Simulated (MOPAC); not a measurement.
# Frequency calculation of CH3F2Ga (part 1 of 2)

- system: CH3F2Ga, SMILES [CH3][Ga]([F])[F]
- method: PM6-D3, closed shell, dispersion D3 (MOPAC 23.2.5)

The geometry was optimised with PM6-D3.

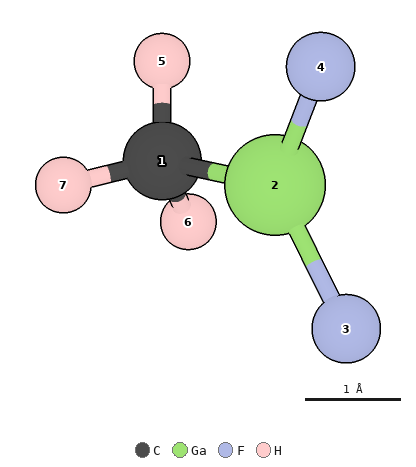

**Figure 1.** The input geometry (ball-and-stick view, seen at a tilt; atoms are numbered from 1 in the order of the input). Sticks mark near contacts.

## The input (run.mop)
```
PM6-D3 THERMO(298,398,100) FORCE AUX(PRECISION=9) THREADS=1

[CH3][Ga]([F])[F]
C -0.327470 1 0.852309 1 -0.248782 1
Ga 0.334996 1 -0.878088 1 0.260321 1
F 1.370764 1 -1.186767 1 1.627094 1
F -0.006559 1 -2.366051 1 -0.579441 1
H -1.268097 1 0.780675 1 -0.824693 1
H -0.518621 1 1.493097 1 0.631704 1
H 0.404937 1 1.385818 1 -0.884911 1
```

Machine: 1 thread of Intel Xeon @ 2.50GHz (Skylake/Cascade Lake), 64 GiB of memory available, shared host.

Launch command:
```bash
mopac run.mop
```

## What the program printed
```
MOPAC v23.2.5
PM6-D3 CALCULATION RESULTS

 *  PM6-D3     - CORRECT DISPERSION USING D3 METHOD
 *  FORCE      - FORCE CALCULATION SPECIFIED
 *  THREADS=1  - MULTI-THREADING NOT USED
 *  AUX        - OUTPUT AUXILIARY INFORMATION
 *  THERMO     - THERMODYNAMIC QUANTITIES TO BE CALCULATED
PM6-D3 THERMO(298,398,100) FORCE AUX(PRECISION=9) THREADS=1

 [CH3][Ga]([F])[F]
   ATOM   CHEMICAL          X               Y               Z
  NUMBER   SYMBOL      (ANGSTROMS)     (ANGSTROMS)     (ANGSTROMS)

     1       C         -0.32747000  *   0.85230900  *  -0.24878200  *
     2      Ga          0.33499600  *  -0.87808800  *   0.26032100  *
     3       F          1.37076400  *  -1.18676700  *   1.62709400  *
     4       F         -0.00655900  *  -2.36605100  *  -0.57944100  *
     5       H         -1.26809700  *   0.78067500  *  -0.82469300  *
     6       H         -0.51862100  *   1.49309700  *   0.63170400  *
     7       H          0.40493700  *   1.38581800  *  -0.88491100  *

          CARTESIAN COORDINATES

    NO.       ATOM           X           Y           Z

     1         C         -0.3275      0.8523     -0.2488
     2        Ga          0.3350     -0.8781      0.2603
     3         F          1.3708     -1.1868      1.6271
     4         F         -0.0066     -2.3661     -0.5794
     5         H         -1.2681      0.7807     -0.8247
     6         H         -0.5186      1.4931      0.6317
     7         H          0.4049      1.3858     -0.8849

           Empirical Formula: C H3 Ga F2  =     7 atoms

      MOLECULAR POINT GROUP   :   Cs

      RHF CALCULATION, NO. OF DOUBLY OCCUPIED LEVELS = 12

          HEAT OF FORMATION =    -135.756229 KCALS/MOLE

          CARTESIAN COORDINATE DERIVATIVES

   NUMBER  ATOM         X            Y            Z

     1       C     -0.021467    -0.031227     0.001307
     2      Ga      0.019857    -0.034089    -0.012566
     3       F      0.001750    -0.003912     0.007101
     4       F     -0.010052     0.035953     0.007165
     5       H      0.009993     0.023181    -0.011714
     6       H      0.008912     0.011694     0.008671
     7       H     -0.008992    -0.001600     0.000035

 DIPOLE           X         Y         Z       TOTAL
 POINT-CHG.    -4.670     0.003    -0.018     4.670
 HYBRID         0.642     0.004    -0.014     0.643
 SUM           -4.028     0.006    -0.032     4.028

          GRADIENT NORM =   0.07626

          MOLECULAR WEIGHT =  122.77

          ROTATIONAL CONSTANTS IN CM(-1)

          A =    0.20894386   B =    0.16907605   C =    0.09513301

           PRINCIPAL MOMENTS OF INERTIA IN UNITS OF 10**(-40)*GRAM-CM**2

          A =      133.9726   B =      165.5631   C =      294.2486

          ORIENTATION OF MOLECULE IN FORCE CALCULATION

    NO.       ATOM         X         Y         Z

     1          C      -1.9852   -0.0003    0.0011
     2         Ga      -0.0637   -0.0003    0.0011
     3          F       0.9335    1.4286    0.0011
     4          F       0.9360   -1.4274   -0.0049
     5          H      -2.3976   -0.9298    0.4343
     6          H      -2.3949    0.8508    0.5758
     7          H      -2.3817    0.0835   -1.0292

    FIRST DERIVATIVES WILL BE USED IN THE CALCULATION OF SECOND DERIVATIVES

          ESTIMATED TIME TO COMPLETE CALCULATION =        0.49 SECONDS

    FOR POINT-GROUP Cs   THERE ARE   2 UNIQUE SYMMETRY FUNCTIONS.

 STEP:   1 TIME =     0.00 SECS, INTEGRAL =      0.00 TIME LEFT: 172799.98
 STEP:   2 TIME =     0.00 SECS, INTEGRAL =      0.01 TIME LEFT: 172799.98
 STEP:   3 TIME =     0.00 SECS, INTEGRAL =      0.01 TIME LEFT: 172799.98
 STEP:   4 TIME =     0.00 SECS, INTEGRAL =      0.02 TIME LEFT: 172799.97
 STEP:   5 TIME =     0.00 SECS, INTEGRAL =      0.02 TIME LEFT: 172799.97
 STEP:   6 TIME =     0.00 SECS, INTEGRAL =      0.02 TIME LEFT: 172799.96
 STEP:   7 TIME =     0.00 SECS, INTEGRAL =      0.03 TIME LEFT: 172799.96
 STEP:   8 TIME =     0.01 SECS, INTEGRAL =      0.04 TIME LEFT: 172799.95
 STEP:   9 TIME =     0.00 SECS, INTEGRAL =      0.04 TIME LEFT: 172799.95
 STEP:  10                       INTEGRAL =      0.04 TIME LEFT: 172799.95
 STEP:  11                       INTEGRAL =      0.04 TIME LEFT: 172799.95
 STEP:  12                       INTEGRAL =      0.04 TIME LEFT: 172799.95
 STEP:  13 TIME =     0.00 SECS, INTEGRAL =      0.04 TIME LEFT: 172799.95
 STEP:  14 TIME =     0.00 SECS, INTEGRAL =      0.05 TIME LEFT: 172799.94
 STEP:  15 TIME =     0.00 SECS, INTEGRAL =      0.05 TIME LEFT: 172799.94
 STEP:  16                       INTEGRAL =      0.05 TIME LEFT: 172799.94
 STEP:  17                       INTEGRAL =      0.05 TIME LEFT: 172799.94
 STEP:  18                       INTEGRAL =      0.05 TIME LEFT: 172799.94
 STEP:  19 TIME =     0.00 SECS, INTEGRAL =      0.05 TIME LEFT: 172799.93
 STEP:  20 TIME =     0.00 SECS, INTEGRAL =      0.06 TIME LEFT: 172799.93
 STEP:  21 TIME =     0.00 SECS, INTEGRAL =      0.06 TIME LEFT: 172799.93

(To convert to Hartree/Bohr^2, multiply by (10^(-21) x N x a0^2)/(4.184 x 627.51) =  0.0642)

           FORCE MATRIX IN MILLIDYNES/ANGSTROM

                  C  1      Ga  2       F  3       F  4       H  5       H  6
 ------------------------------------------------------------------------------
     C    1   9.589501
    Ga    2   2.620381   9.858465
     F    3   0.142506   4.795789   4.934979
     F    4   0.145415   4.796841   0.157581   4.934979
     H    5   3.480264   0.516157   0.036813   0.030268   4.100208
     H    6   3.474063   0.518940   0.030570   0.036573   0.417607   4.100208
     H    7   3.444227   0.533191   0.038115   0.038424   0.424091   0.421309

                  H  7
 ------------------
     H    7   4.075132

          HEAT OF FORMATION =    -135.756229 KCALS/MOLE

          ZERO POINT ENERGY      23.028 KCAL/MOL

         NOTE: SYSTEM IS NOT A GROUND STATE, THEREFORE ZERO POINT
         ENERGY IS NOT MEANINGFULL. ZERO POINT ENERGY PRINTED
         DOES NOT INCLUDE THE  1 IMAGINARY FREQUENCIES

           NORMAL COORDINATE ANALYSIS (Total motion = 1 Angstrom)

   Root No.       1         2         3         4         5         6         7         8

                 1 A"      1 A'      2 A'      2 A"      3 A'      3 A"      4 A'      4 A"

                 -61.2     148.2     174.0     287.2     646.1     757.9     762.6     815.8

           1    0.0003    0.0118    0.0853   -0.0000    0.2031   -0.0002   -0.1539   -0.0003
           2    0.1231    0.0001   -0.0002   -0.0163   -0.0001   -0.0562    0.0004   -0.0747
           3   -0.0001   -0.1109    0.0300    0.0001    0.0020   -0.0009   -0.0000   -0.0014
           4   -0.0001    0.0076    0.0812    0.0000   -0.0134   -0.0001    0.0794    0.0001
           5   -0.0368   -0.0002   -0.0001    0.0059    0.0000   -0.0560   -0.0002    0.0232
           6   -0.0001    0.0834   -0.0222    0.0001   -0.0006   -0.0001   -0.0003    0.0001
           7   -0.0700   -0.0188   -0.1828    0.0111   -0.0550    0.0876   -0.0848   -0.0114
           8    0.0144    0.0179    0.1856   -0.0031   -0.0814    0.1149   -0.1188   -0.0268
           9   -0.0061   -0.1045    0.0285   -0.0177    0.0010   -0.0013   -0.0003   -0.0015
          10    0.0700   -0.0185   -0.1835   -0.0111   -0.0552   -0.0870   -0.0847    0.0114
          11    0.0141   -0.0171   -0.1850   -0.0032    0.0813    0.1151    0.1191   -0.0269
          12    0.0065   -0.1048    0.0277    0.0174    0.0012    0.0024    0.0003    0.0023
          13   -0.1257   -0.0602    0.1124    0.0639    0.2102   -0.2447   -0.1758   -0.3467
          14    0.1329    0.0109   -0.0098   -0.1844   -0.0239    0.0572    0.0319    0.0889
          15   -0.1034   -0.1677    0.0367   -0.2672   -0.0147   -0.0285    0.0088   -0.0383
          16    0.1262   -0.0601    0.1124   -0.0645    0.2114    0.2450   -0.1757    0.3487
          17    0.1320   -0.0099    0.0092   -0.1853    0.0242    0.0562   -0.0308    0.0877
          18    0.1033   -0.1682    0.0366    0.2669   -0.0145    0.0273    0.0086    0.0372
          19    0.0006    0.1571    0.0433    0.0004    0.1615   -0.0001   -0.1171   -0.0017
          20    0.2767   -0.0003   -0.0003    0.2737    0.0001    0.0932    0.0003    0.1221
          21    0.0003   -0.1704    0.0472    0.0008    0.0047   -0.0004    0.0026   -0.0002

   Root No.       9        10        11        12        13        14        15

                 5 A'      6 A'      7 A'      5 A"      6 A"      8 A'      9 A'

                 845.9    1210.8    1245.4    1247.2    2621.1    2631.0    2714.9

           1    0.0099   -0.0650   -0.0296    0.0002   -0.0000    0.0027   -0.0251
           2   -0.0011    0.0001   -0.0004   -0.0412   -0.0577    0.0001   -0.0000
           3    0.0628    0.0307   -0.0414    0.0006    0.0001   -0.0478   -0.0052
           4   -0.0015    0.0009   -0.0010    0.0000    0.0000    0.0000   -0.0009
           5    0.0001    0.0000   -0.0000   -0.0005   -0.0002   -0.0000    0.0000
           6   -0.0084   -0.0004    0.0002    0.0000    0.0000   -0.0000   -0.0003
           7   -0.0004    0.0000   -0.0009   -0.0015    0.0001   -0.0002    0.0002
           8    0.0008   -0.0012   -0.0004   -0.0001   -0.0000    0.0001    0.0002
           9    0.0030    0.0002    0.0005    0.0001    0.0004   -0.0003   -0.0010
          10    0.0005   -0.0000   -0.0007    0.0015   -0.0001    0.0001    0.0002
          11   -0.0004    0.0011    0.0005   -0.0001   -0.0000    0.0001   -0.0002
          12    0.0031   -0.0007   -0.0001   -0.0004   -0.0009   -0.0004    0.0016
          13   -0.2233    0.2557    0.1046    0.1151    0.1831   -0.1023    0.1124
          14    0.0411   -0.2109    0.1080    0.0459    0.3635   -0.2195    0.2553
          15   -0.0809   -0.1249    0.3016    0.2273   -0.2010    0.0917   -0.1313
          16   -0.2206    0.2566    0.1021   -0.1166   -0.1830   -0.1002    0.1108
          17   -0.0404    0.2103   -0.1093    0.0494    0.3666    0.2160   -0.2532
          18   -0.0807   -0.1234    0.2975   -0.2319    0.2052    0.0912   -0.1334
          19    0.4250    0.2015    0.2454   -0.0018    0.0003    0.1705    0.1285
          20   -0.0004    0.0002    0.0038    0.4322   -0.0285   -0.0013   -0.0019
          21   -0.1227   -0.0793   -0.1267    0.0025    0.0019    0.4026    0.3315

           MASS-WEIGHTED COORDINATE ANALYSIS (NORMAL COORDINATES)

   Root No.       1         2         3         4         5         6         7         8

                 1 A"      1 A'      2 A'      2 A"      3 A'      3 A"      4 A'      4 A"

                 -61.2     148.2     174.0     287.2     646.1     757.9     762.6     815.8

           1    0.0011    0.0375    0.1643   -0.0001    0.7066   -0.0005   -0.4198   -0.0015
           2    0.5343    0.0003   -0.0005   -0.1001   -0.0004   -0.1787    0.0012   -0.4024
           3   -0.0002   -0.3512    0.0579    0.0009    0.0070   -0.0028   -0.0001   -0.0078
           4   -0.0007    0.0581    0.3771    0.0002   -0.1123   -0.0009    0.5223    0.0008
           5   -0.3846   -0.0017   -0.0004    0.0875    0.0004   -0.4292   -0.0011    0.3009
           6   -0.0011    0.6365   -0.1032    0.0007   -0.0049   -0.0010   -0.0018    0.0008
           7   -0.3819   -0.0750   -0.4429    0.0854   -0.2404    0.3504   -0.2910   -0.0774
           8    0.0783    0.0711    0.4498   -0.0242   -0.3562    0.4599   -0.4078   -0.1816
           9   -0.0330   -0.4161    0.0690   -0.1365    0.0042   -0.0053   -0.0012   -0.0102
          10    0.3821   -0.0738   -0.4448   -0.0857   -0.2417   -0.3483   -0.2905    0.0770
          11    0.0768   -0.0682   -0.4485   -0.0245    0.3557    0.4606    0.4087   -0.1823
          12    0.0354   -0.4171    0.0672    0.1341    0.0054    0.0098    0.0010    0.0153
          13   -0.1580   -0.0552    0.0627    0.1137    0.2118   -0.2255   -0.1390   -0.5406
          14    0.1671    0.0100   -0.0055   -0.3279   -0.0241    0.0528    0.0252    0.1386
          15   -0.1300   -0.1537    0.0205   -0.4751   -0.0148   -0.0262    0.0070   -0.0598
          16    0.1587   -0.0551    0.0628   -0.1147    0.2131    0.2258   -0.1389    0.5437
          17    0.1659   -0.0090    0.0051   -0.3295    0.0244    0.0518   -0.0244    0.1367
          18    0.1298   -0.1543    0.0205    0.4745   -0.0146    0.0251    0.0068    0.0580
          19    0.0007    0.1440    0.0242    0.0007    0.1628   -0.0001   -0.0925   -0.0026
          20    0.3479   -0.0003   -0.0002    0.4866    0.0001    0.0859    0.0003    0.1904
          21    0.0003   -0.1563    0.0263    0.0015    0.0047   -0.0004    0.0021   -0.0003

   Root No.       9        10        11        12        13        14        15

                 5 A'      6 A'      7 A'      5 A"      6 A"      8 A'      9 A'

                 845.9    1210.8    1245.4    1247.2    2621.1    2631.0    2714.9
```

Time and hardware: the MOPAC run behind this (7 atoms in its input) took 0.12 s (wall time) on one thread of Intel Xeon Platinum 8259CL (Skylake/Cascade Lake). The machine was shared with other jobs, which can slow a run.
